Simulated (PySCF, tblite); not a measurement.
# C₆H₈BrNSi: geometry, infrared bands and NMR shifts

Aim: predict the infrared bands and NMR shifts of C₆H₈BrNSi (`CCC1=C(C#N)[SiH2][C@@H]1Br`).

Programs: tblite 0.8.0 and PySCF 2.14.0, with density-fitted response routines of our own. Each step states its level of theory. These are calculated values for one molecule in the gas phase, unless marked as measured. Atoms are numbered from 0 throughout.

## Step 1: The starting structure

17 atoms, charge 0, multiplicity 1; geometry from: force field or distance geometry start.

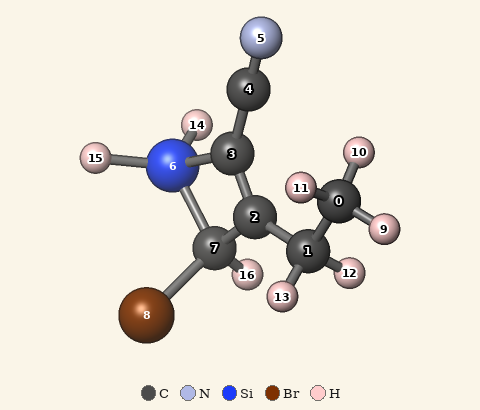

As it starts; carbon dark grey, nitrogen light blue, silicon blue, bromine brown, hydrogen pink, atoms numbered.

## Step 2: Geometry optimisation with GFN2-xTB

The job: settings as JSON, then the geometry in Å.

```
{"job": {"kind": "relax", "xc": "GFN2-xTB", "basis": "xTB"}, "charge": 0, "multiplicity": 1}
C      2.190300     0.536800     0.377600
C      1.342200    -0.686300     0.465400
C     -0.130800    -0.418200     0.280900
C     -0.785300     0.651700     0.042800
C     -0.339800     2.046400    -0.104800
N     -0.014200     3.151000    -0.245700
Si    -2.437200    -0.040900    -0.023000
C     -1.242300    -1.337100     0.304300
Br    -1.437800    -2.034300     2.122200
H      3.243300     0.191100     0.317700
H      1.941000     1.109500    -0.551400
H      2.108600     1.183700     1.285200
H      1.600100    -1.413600    -0.327700
H      1.501300    -1.184300     1.449100
H     -2.998500     0.103000    -1.374100
H     -3.373900     0.340600     1.065900
H     -1.174100    -2.187000    -0.444900
```

Run with:

```sh
> OMP_NUM_THREADS=1 python probes_run.py task.json out
```

One launch serves the whole session: the jobs run in the order shown.

Log:

```text
step      E/eV     max force
  0    -694.97988    8.619
  1    -695.60644    4.807
  2    -695.86177    1.342
  3    -695.86823    3.238
  4    -695.93736    1.052
  5    -695.97248    0.901
  6    -696.00613    0.838
  7    -696.01868    0.287
  8    -696.02825    0.218
  9    -696.03433    0.347
 10    -696.03838    0.218
 11    -696.04098    0.116
 12    -696.04320    0.164
 13    -696.04516    0.215
 14    -696.04701    0.150
 15    -696.04889    0.134
 16    -696.05091    0.133
 17    -696.05283    0.167
 18    -696.05442    0.140
 19    -696.05592    0.101
 20    -696.05755    0.130
 21    -696.05912    0.125
 22    -696.06027    0.093
 23    -696.06094    0.053
 24    -696.06148    0.063
 25    -696.06222    0.093
 26    -696.06312    0.110
 27    -696.06392    0.095
 28    -696.06443    0.057
 29    -696.06471    0.037
 30    -696.06492    0.040
 31    -696.06515    0.056
 32    -696.06540    0.058
 33    -696.06567    0.048
 34    -696.06598    0.047
 35    -696.06634    0.052
 36    -696.06676    0.070
 37    -696.06720    0.070
 38    -696.06765    0.081
 39    -696.06808    0.058
 40    -696.06853    0.069
 41    -696.06897    0.071
 42    -696.06938    0.068
 43    -696.06975    0.061
 44    -696.07012    0.056
 45    -696.07049    0.065
 46    -696.07087    0.053
 47    -696.07119    0.046
 48    -696.07141    0.042
 49    -696.07156    0.029
 50    -696.07166    0.022
 51    -696.07174    0.025
 52    -696.07181    0.026
 53    -696.07190    0.026
 54    -696.07201    0.030
 55    -696.07212    0.033
 56    -696.07223    0.032
 57    -696.07233    0.028
 58    -696.07242    0.026
 59    -696.07249    0.026
 60    -696.07257    0.020
 61    -696.07262    0.021
 62    -696.07268    0.024
 63    -696.07273    0.021
 64    -696.07279    0.018
 65    -696.07285    0.018
 66    -696.07291    0.019
 67    -696.07295    0.020
 68    -696.07299    0.015
 69    -696.07304    0.020
 70    -696.07309    0.021
 71    -696.07313    0.017
 72    -696.07316    0.011
 73    -696.07317    0.011
 74    -696.07319    0.016
 75    -696.07322    0.015
 76    -696.07324    0.011
 77    -696.07326    0.009
```

Relaxation path: (not every step is listed)

```tsv
step	energy from step 0 (eV)	largest force (eV/Å)
0	0.0000	8.6187
1	-0.6266	4.8069
2	-0.8819	1.3424
3	-0.8884	3.2377
4	-0.9575	1.0519
5	-0.9926	0.9008
6	-1.0263	0.8383
7	-1.0388	0.2867
8	-1.0484	0.2183
14	-1.0671	0.1498
20	-1.0777	0.1297
26	-1.0832	0.1100
32	-1.0855	0.0580
38	-1.0878	0.0805
44	-1.0902	0.0565
50	-1.0918	0.0221
56	-1.0924	0.0318
62	-1.0928	0.0239
68	-1.0931	0.0151
72	-1.0933	0.0110
73	-1.0933	0.0108
74	-1.0933	0.0160
75	-1.0933	0.0148
76	-1.0934	0.0114
77	-1.0934	0.0091
```

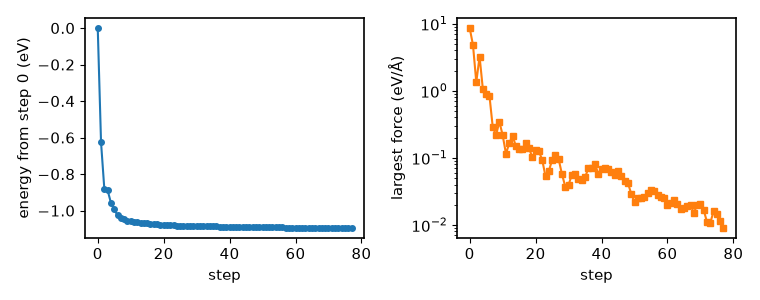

Energy and largest force along the relaxation.

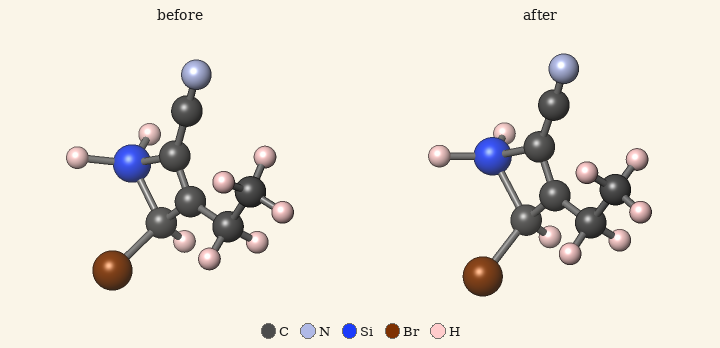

The geometry before (left) and after (right).

Close pairs (by a distance rule), those that changed most:

```tsv
bond	before (Å)	after (Å)	change (Å)
Si6–C7	1.793	1.942	+0.149
C3–Si6	1.792	1.902	+0.110
C3–C4	1.472	1.392	-0.080
C2–C3	1.277	1.356	+0.079
C2–C7	1.442	1.501	+0.059
C7–H16	1.135	1.089	-0.046
C0–C1	1.491	1.523	+0.032
C0–H10	1.119	1.088	-0.032
```

The final coordinates are the input of the step that follows.

## Step 3: Infrared spectrum with GFN2-xTB

The job: settings as JSON, then the geometry in Å.

```
{"job": {"kind": "ir", "xc": "GFN2-xTB", "basis": "xTB"}, "charge": 0, "multiplicity": 1}
C      2.237558     0.519828     0.393105
C      1.302645    -0.679848     0.468608
C     -0.125704    -0.352728     0.254799
C     -0.770845     0.815117     0.013485
C     -0.285524     2.106173    -0.174490
N      0.033531     3.198134    -0.342845
Si    -2.517870     0.062742     0.005980
C     -1.232398    -1.366817     0.279203
Br    -1.349723    -2.341189     1.999792
H      3.262893     0.206525     0.574552
H      2.188319     0.987410    -0.587983
H      1.967777     1.264674     1.138270
H      1.595883    -1.432396    -0.273609
H      1.392043    -1.163588     1.449245
H     -3.231925     0.003520    -1.263271
H     -3.343937     0.337582     1.172145
H     -1.129720    -2.153109    -0.467433
```

Log:

```text
mode    cm-1     km/mol
  1      41.9      3.96
  2      55.1      2.68
  3     114.2      6.71
  4     131.8      2.87
  5     163.0      0.28
  6     177.5      2.02
  7     217.9      0.84
  8     238.4      0.37
  9     355.3      2.65
 10     371.3      6.93
 11     433.2      1.69
 12     447.5     43.59
 13     472.0      3.56
 14     531.3     20.12
 15     558.4     15.89
 16     602.5     58.90
 17     614.9    144.48
 18     632.2      7.34
 19     731.7     44.90
 20     758.3    212.88
 21     800.8     15.78
 22     875.8     13.25
 23    1032.3      4.25
 24    1045.1     19.55
 25    1069.7      4.01
 26    1091.8      2.08
 27    1136.0      8.05
 28    1158.9     25.76
 29    1224.1     11.11
 30    1228.6     29.96
 31    1348.3     14.60
 32    1419.1      4.33
 33    1440.9     14.38
 34    1498.5      5.31
 35    1501.0      5.46
 36    1623.0     97.86
 37    2322.2    320.19
 38    2338.9    288.83
 39    2346.5    185.33
 40    2911.7     14.78
 41    2936.9     26.14
 42    2961.6     14.86
 43    3038.3     24.61
 44    3040.6     31.54
 45    3046.6     11.67
```

Hardware: 1 thread of Arm Neoverse N1, shared host.

The strongest bands and the atoms that carry them (share of the mass-weighted mode):

```tsv
cm⁻¹	km/mol	atoms
602	58.9	C7 38 %, H15 13 %
615	144.5	H14 39 %, H15 37 %, Si6 14 %
732	44.9	C7 44 %, H15 18 %, H14 17 %
758	212.9	H15 30 %, H14 28 %, C7 17 %, Si6 14 %
1623	97.9	C2 49 %, C3 45 %
2322	320.2	H14 95 %
2339	288.8	C4 59 %, N5 38 %
2346	185.3	H15 94 %
```

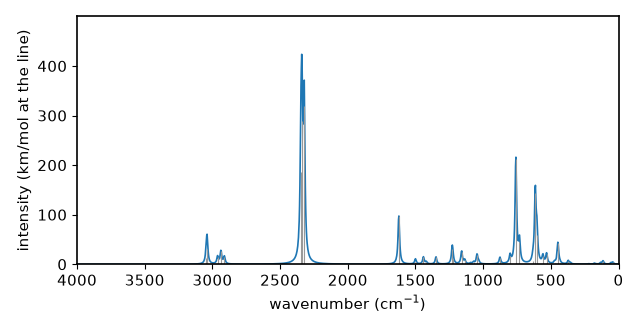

The infrared spectrum from these modes, unscaled. Lines are broadened to a width of 14 cm⁻¹ (Lorentzian).

## Step 4: Shielding tensors: PBE0/pcSseg-1

The job, as its differences from that of step 3:

```diff
@@ -1,2 +1,2 @@
-{"job": {"kind": "ir", "xc": "GFN2-xTB", "basis": "xTB"}, "charge": 0, "multiplicity": 1}
+{"job": {"kind": "nmr", "xc": "PBE0", "basis": "pcSseg-1"}, "charge": 0, "multiplicity": 1}
 C      2.237558     0.519828     0.393105
```

Level: GIAO PBE0/pcSseg-1 NMR shielding, non-relativistic, gas phase.

Log:

```text
coarse grid: 69720 points
cycle   1  E = -3150.6549450412  dE = -2.128e-02  |g| = 8.158e-01  |ddm| = 4.129e+00
cycle   2  E = -3150.5395260121  dE =  1.154e-01  |g| = 9.191e-01  |ddm| = 1.468e+00
cycle   3  E = -3150.6687415568  dE = -1.292e-01  |g| = 4.973e-01  |ddm| = 1.258e+00
cycle   4  E = -3150.7207467355  dE = -5.201e-02  |g| = 8.310e-02  |ddm| = 4.112e-01
cycle   5  E = -3150.7221210371  dE = -1.374e-03  |g| = 2.599e-02  |ddm| = 1.127e-01
cycle   6  E = -3150.7222697104  dE = -1.487e-04  |g| = 1.083e-02  |ddm| = 3.621e-02
cycle   7  E = -3150.7222993268  dE = -2.962e-05  |g| = 2.439e-03  |ddm| = 1.280e-02
cycle   8  E = -3150.7223007817  dE = -1.455e-06  |g| = 8.270e-04  |ddm| = 3.651e-03
final grid: 146216 points
cycle   9  E = -3150.7223111787  dE =  1.517e-07  |g| = 1.252e-03  |ddm| = 3.049e-03
cycle  10  E = -3150.7223105084  dE =  6.703e-07  |g| = 2.108e-03  |ddm| = 3.322e-03
cycle  11  E = -3150.7223115446  dE = -1.036e-06  |g| = 2.913e-04  |ddm| = 2.049e-03
cycle  12  E = -3150.7223115643  dE = -1.974e-08  |g| = 5.086e-05  |ddm| = 2.947e-04
cycle  13  E = -3150.7223115648  dE = -5.425e-10  |g| = 1.016e-05  |ddm| = 4.777e-05
converged SCF energy = -3150.7223115648

GIAO shielding tensors (ppm)
atom      isotropic    diamagn.    paramagn.     s11        s22        s33       span
  0 C      174.793     248.226     -73.433    170.157    173.155    181.066     10.909
  1 C      153.194     246.076     -92.882    138.596    150.036    170.950     32.353
  2 C       -6.848     259.962    -266.810   -137.171    -13.292    129.919    267.090
  3 C       71.137     257.375    -186.238    -16.348     73.487    156.271    172.619
  4 C       65.997     259.769    -193.772    -53.864    -44.594    296.449    350.313
  5 N      -63.082     341.850    -404.931   -194.676   -191.496    196.927    391.602
  6 Si     375.426     879.531    -504.105    325.343    392.003    408.932     83.589
  7 C      136.165     249.580    -113.415    101.248    145.476    161.772     60.524
  8 Br    2193.895    3122.403    -928.508   1695.182   1912.050   2974.451   1279.269
  9 H       30.389      27.939       2.451     25.508     27.876     37.784     12.276
 10 H       29.840      31.415      -1.574     25.668     28.481     35.371      9.703
 11 H       29.904      30.919      -1.015     25.978     28.611     35.123      9.145
 12 H       29.353      29.959      -0.606     24.284     29.739     34.036      9.752
 13 H       28.569      29.104      -0.534     22.450     29.784     33.473     11.023
 14 H       26.509      28.220      -1.711     23.613     24.048     31.865      8.252
 15 H       26.770      28.242      -1.472     23.373     25.967     30.970      7.597
 16 H       27.547      30.010      -2.464     21.714     26.662     34.263     12.549
```

It took 91 s on 1 thread of Arm Neoverse N1, shared host; peak memory 0.94 GiB.

The references, computed at this level on geometries of the same kind, shield at (ppm): 1H TMS 31.72, 13C TMS 186.9, 29Si TMS 349.2, 15N NH3 267.7, 79Br HBr 2622. Their shielding less the atom's gives the shift. The references are single molecules in the gas phase, so shifts against H2O, NH3, PH3, H3PO4 or CFCl3 are not on the usual liquid scales and can be off by tens of ppm. Atoms listed in one row are averaged.

```tsv
atoms	environment	σ (ppm)	δ (ppm)	δ scaled to CDCl3
C2	fully substituted alkene carbon	-6.8	193.8	187.2
C4	nitrile carbon	66.0	120.9	116.1
C3	fully substituted alkene carbon	71.1	115.8	111.1
C7	allylic sp3 CH bonded to Br and Si	136.2	50.8	32.8
C1	allylic sp3 CH2	153.2	33.7	31.0
C0	methyl carbon	174.8	12.1	9.9
H14	hydrogen on a silicon bonded to 2 C, in a 4-membered ring	26.51	5.21	–
H15	hydrogen on a silicon bonded to 2 C, in a 4-membered ring	26.77	4.95	–
H16	hydrogen on an allylic sp3 CH bonded to Br and Si	27.55	4.17	4.04
H13	hydrogen on an allylic sp3 CH2	28.57	3.15	3.07
H12	hydrogen on an allylic sp3 CH2	29.35	2.36	2.33
H9, H10, H11	hydrogen on a methyl carbon	30.04	1.67	1.68
N5	nitrile nitrogen	-63.1	330.8	–
Si6	silicon bonded to 2 C, 2 H, in a 4-membered ring	375.4	-26.3	–
Br8	bromine bonded to C	2194	428	–
```

The scaled column applies a straight-line fit of computed shieldings to shifts measured in CDCl3, with any fitted terms for Cl, Br or S neighbours (root-mean-square error 0.16 ppm for H, 1.9 ppm for C).

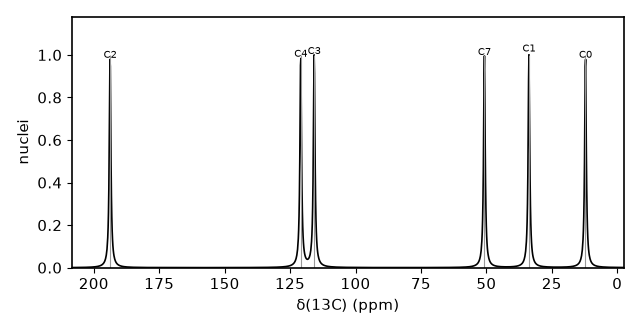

13C lines at the computed shifts, without couplings. Lines are broadened to a width of 0.73 ppm (Lorentzian).

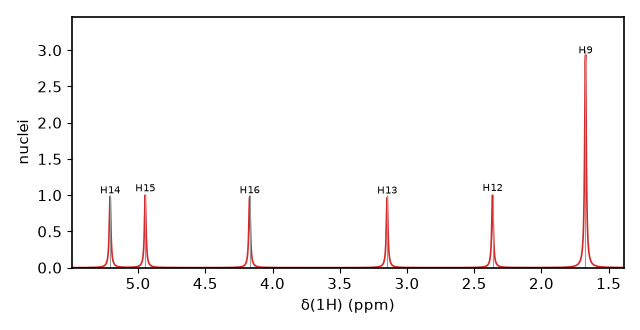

1H lines at the computed shifts, without couplings. Lines are broadened to a width of 0.01 ppm (Lorentzian).

The run also stored atomic charges by several schemes (e):

```tsv
atoms	Mulliken	IAO	Hirshfeld	ESP fit
C0	-0.28	-0.42	-0.11	-0.29
C1	-0.14	-0.27	-0.06	0.09
C2	-0.12	0.09	0.04	0.33
C3	-0.34	-0.33	-0.09	-0.53
C4	0.10	0.13	0.07	0.53
N5	-0.24	-0.25	-0.22	-0.50
Si6	0.82	0.79	0.37	0.75
C7	-0.42	-0.41	-0.10	-0.71
Br8	-0.14	-0.08	-0.06	-0.06
```

Hirshfeld charges:

C0 -0.11; C1 -0.06; C2 0.04; C3 -0.09; C4 0.07; N5 -0.22; Si6 0.37; C7 -0.10; Br8 -0.06; H9 0.05; H10 0.04; H11 0.04; H12 0.05; H13 0.05; H14 -0.06; H15 -0.06; H16 0.04

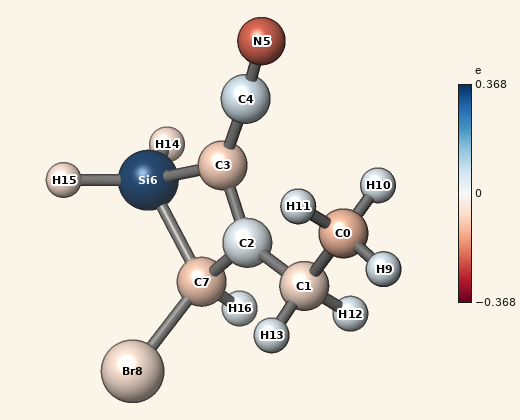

Hirshfeld charges, as colours on the atoms.

Mayer bond orders: C0–C1 1.08, C1–C2 1.04, C2–C3 1.67, C3–C4 1.05, C4–N5 2.99, C3–Si6 0.84, Si6–C7 0.81, C7–Br8 0.98, C7–C2 0.99.

Ring of atoms C2, C3, Si6, C7: NICS(0) -1.4, NICS(1) -3.4, NICS(1)zz 2.4 ppm (means of both faces).

## Step 5: What came out

| quantity | value |
| --- | --- |
| strongest single infrared mode (GFN2-xTB) | 2322 cm⁻¹, 320 km/mol |
| zero-point energy (GFN2-xTB) | 74.5 kcal/mol |
| 13C shifts against TMS (PBE0/pcSseg-1) | 193.8, 120.9, 115.8, 50.8, 33.7, 12.1 ppm |
| 1H shifts against TMS (PBE0/pcSseg-1, means over atoms taken as alike) | 5.21, 4.95, 4.17, 3.15, 2.36, 1.67 ppm |
| 15N shifts against NH3 (PBE0/pcSseg-1) | 330.8 ppm |
| 29Si shifts against TMS (PBE0/pcSseg-1) | -26.3 ppm |
| 79Br shifts against HBr (PBE0/pcSseg-1) | 428 ppm |

Relaxing lowered the energy by 1.093 eV in 77 steps; the close pair that moved most is Si6–C7, from 1.793 to 1.942 Å. No mode is imaginary among the 45: a minimum at this level. The strongest single mode, at 2322 cm⁻¹, moves mainly H14. GFN2-xTB is a fitted tight-binding method: band positions and strengths are rough. Its intensities can rank the bands wrongly. C7 stands next to heavy halogen, whose spin-orbit shielding this run leaves out, so the computed shift lies too far downfield, most of all for carbon beside Br or I. At PBE0/pcSseg-1: The widest tensor belongs to Br8: span 1279 ppm, with a paramagnetic part of -929 ppm. Spin-orbit coupling is left out, which matters for shieldings and couplings at and beside the heavy atoms.
